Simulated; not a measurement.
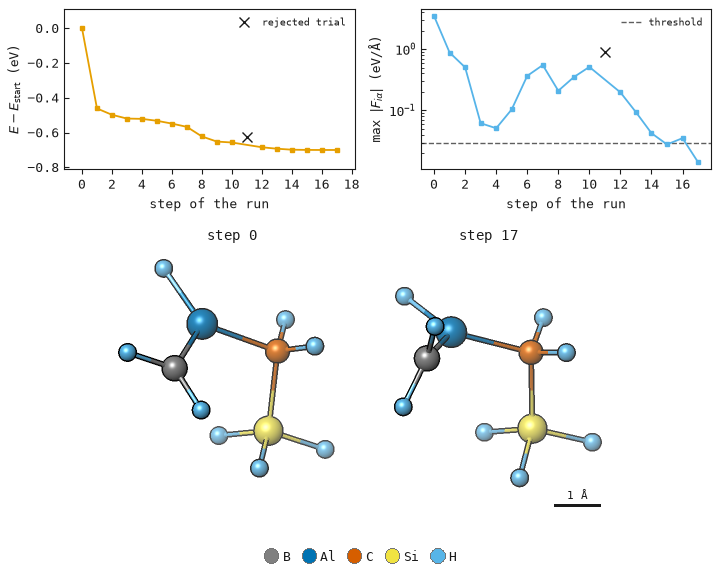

First and last geometry of a relaxation of CH8AlBSi (coarse preliminary run), with the history of the run. A ball-and-stick model, seen from a free direction.

The start comes from a force field.

The calculation used an electronic-structure code, RKS PBE-D4/def2-SVP. (force threshold 0.03 eV/Å; at most 200 steps)

Q: Did the run converge, and what did it change?

A: It converged. After 16 accepted moves (17 points after the start) the energy has fallen by 0.701 eV. Largest force component: 3.4 eV/Å at the start, 0.014 eV/Å at the end. The line search rejected the trial step at point 11 of the run, counted from 0. An H atom moves most after the best rigid fit: 1.44 Å. By element the largest moves are H 1.44 Å, B 0.37 Å, Al 0.24 Å, Si 0.24 Å, C 0.09 Å. Some distances before and after: Al–B 2.005 → 2.119 Å, H–Si 1.401 → 1.509 Å, C–H 1.048 → 1.112 Å, C–H 1.171 → 1.112 Å. Among the angles between lasting bonds that change: C–Si–H 104.2° → 110.2°, H–Si–H 113.0° → 107.7°, Si–C–H 112.6° → 107.5°. Among other motions, groups turn about Al–B by about 90°, Al–C by about 30°. Cost: 35 s on 2 threads of Arm Neoverse V2 (shared host).
